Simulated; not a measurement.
**CH6AlNSi: vertical spin-state energies in Python**

The task is vertical spin-state energies, for CH6AlNSi. SMILES: N=[C]([AlH2])[SiH3].

Computed with an electronic-structure code, driven from Python. Level of theory: MP2/cc-pVDZ.

## Step 1: The structure

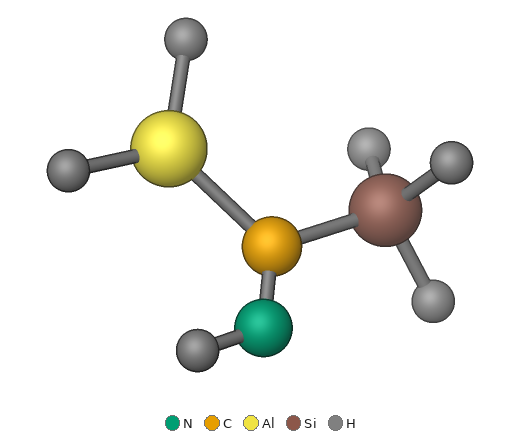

The starting structure, viewed from a chosen angle; nitrogen teal, carbon amber, aluminium yellow, silicon brown, hydrogen grey.

No structure file is read: the coordinates are typed or built in the script.

## Step 2: Script

spin_ch6alnsi.py reads:

```python
# -*- coding: utf-8 -*-
import dft as az

GEOMETRY = '''
N    -1.64240    0.23950   -0.56750
C    -0.48350    0.09350   -0.20040
Al    0.81860    1.55870   -0.25360
Si    0.09250   -1.53330    0.47020
H    -2.00350    1.18980   -0.95750
H     0.43590    3.01490   -0.78680
H     2.36650    1.29280    0.27760
H    -0.82770   -2.57060   -0.07190
H    -0.08270   -1.50300    1.98220
H     1.40950   -1.83330    0.11070
'''

molecule = az.Crystal.molecule()
for line in GEOMETRY.strip().splitlines():
    symbol, *xyz = line.split()
    molecule = molecule.atom(symbol, [float(v) for v in xyz])

setup = (
    molecule.calculation()
    .basis(gaussian='cc-pVDZ')
    .correlation('mp2')
)
found = {}
for unpaired in [0, 2]:
    r = setup.spin('collinear', total=unpaired).run().report
    s = unpaired / 2
    found[unpaired] = r['free_energy_ev']
    print(f'2S+1 = {unpaired + 1}: E = {found[unpaired]:.5f} eV, <S^2> = {abs(r["mean_field"]["state"]["spin_squared"]):.3f} (pure state {s * (s + 1):.2f})')
lowest = min(found, key=found.get)
for unpaired, e in found.items():
    print(f'multiplicity {unpaired + 1}: {(e - found[lowest]):.3f} eV above the lowest')
```

## Step 3: The calls as engine input

The engine receives this input (first run):

```yaml
crystal:
  periodic: [false, false, false]
  atoms:
    - { symbol: "N", position_ang: [-1.6424, 0.2395, -0.5675] }
    - { symbol: C, position_ang: [-0.4835, 0.0935, -0.2004] }
    - { symbol: Al, position_ang: [0.8186, 1.5587, -0.2536] }
    - { symbol: Si, position_ang: [0.0925, -1.5333, 0.4702] }
    - { symbol: H, position_ang: [-2.0035, 1.1898, -0.9575] }
    - { symbol: H, position_ang: [0.4359, 3.0149, -0.7868] }
    - { symbol: H, position_ang: [2.3665, 1.2928, 0.2776] }
    - { symbol: H, position_ang: [-0.8277, -2.5706, -0.0719] }
    - { symbol: H, position_ang: [-0.0827, -1.503, 1.9822] }
    - { symbol: H, position_ang: [1.4095, -1.8333, 0.1107] }
basis:
  gaussian:
    orbitals: cc-pVDZ
magnetization:
  spin_polarized: true
  initial_magnetization: 0.0
correlation:
  method: mp2
```

## Step 4: Running it

Run with:

```console
$ python spin_ch6alnsi.py
```

Log:

```text
2S+1 = 1: E = -17062.77588 eV, <S^2> = 0.000 (pure state 0.00)
2S+1 = 3: E = -17060.74153 eV, <S^2> = 2.033 (pure state 2.00)
multiplicity 1: 0.000 eV above the lowest
multiplicity 3: 2.034 eV above the lowest
```

Wall time 5 s (1 thread of Intel Xeon 6975P-C (Granite Rapids), shared host); peak memory 0.28 GiB.

## Step 5: What changed from run to run

The engine's inputs for the other runs:

Run 2, against run 1:

```diff
@@ -19 +19 @@
-  initial_magnetization: 0.0
+  initial_magnetization: 2.0
```

## Step 6: What each run gave

One row for each of the 2 runs:

| run | 2S+1 | energy from run 1 (eV) | <S²> | iterations in all | CPU time (s) |
| --- | --- | --- | --- | --- | --- |
| 1 | 1 | 0.0000 | 0.00 | 40 | 3 |
| 2 | 3 | 2.0343 | 2.03 | 21 | 1.7 |

## Step 7: Results

| quantity | value |
| --- | --- |
| runs compared | 2 |
| lowest | run 1 (2S+1 = 1) |
| next above it by | 2.034 eV |

What this shows: In order: multiplicity 1 (+0.00 eV) and multiplicity 3 (+2.03 eV), all at the one geometry. What to keep in mind:
- The geometry is a force-field or estimated start, not a minimum of this method, and the basis set is short of its limit. All parts are taken at fixed geometry, without zero-point energy.
- S² is that of the Hartree-Fock reference.
